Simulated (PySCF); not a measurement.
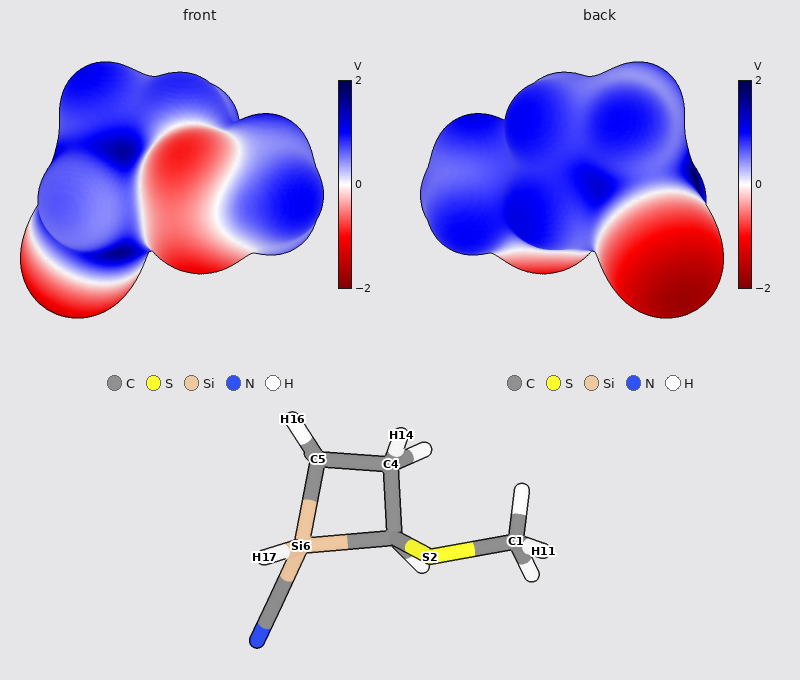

C5H9NSSi. The molecular electrostatic potential painted on the density surface at 0.002 e/bohr³, seen from the front and from behind; red is negative and blue positive. The bare structure is drawn below in the same view.

Geometry: GFN2-xTB.

All numbers below come from PBE0/def2-SVPD, SCF density, gas phase in PySCF.

```yaml
atoms:
  - { symbol: C, position_ang: [2.9444, 0.0818, 0.2733] }
  - { symbol: S, position_ang: [1.6070, -0.1950, 1.4705] }
  - { symbol: C, position_ang: [0.2002, -0.3224, 0.3258] }
  - { symbol: C, position_ang: [-0.2732, 1.0160, -0.2738] }
  - { symbol: C, position_ang: [-1.7833, 0.9332, 0.0372] }
  - { symbol: Si, position_ang: [-1.5136, -0.6032, 1.1474] }
  - { symbol: C, position_ang: [-2.3601, -2.1605, 0.5630] }
  - { symbol: N, position_ang: [-2.8877, -3.1092, 0.1972] }
  - { symbol: H, position_ang: [3.0157, -0.7741, -0.3925] }
  - { symbol: H, position_ang: [2.7494, 0.9909, -0.2883] }
  - { symbol: H, position_ang: [3.8608, 0.1855, 0.8449] }
  - { symbol: H, position_ang: [0.4808, -1.0548, -0.4315] }
  - { symbol: H, position_ang: [-0.0531, 1.1116, -1.3366] }
  - { symbol: H, position_ang: [0.1881, 1.8525, 0.2504] }
  - { symbol: H, position_ang: [-2.3775, 0.7463, -0.8558] }
  - { symbol: H, position_ang: [-2.1793, 1.8280, 0.5110] }
  - { symbol: H, position_ang: [-1.6255, -0.5146, 2.5973] }
```

### Where is the surface potential most negative and most positive?

The most negative region (about −1.7 V) lies over N8, the most positive (about +1.7 V) over Si6. N8 is a likely acceptor of a hydrogen bond.

Timing: the TDDFT PBE0/def2-SVPD run behind this (17 atoms in its input) took 90 s of wall time on one thread of Intel Xeon at 2.7 GHz, with a peak memory of 1 GiB. The host was shared, so the time is rough.
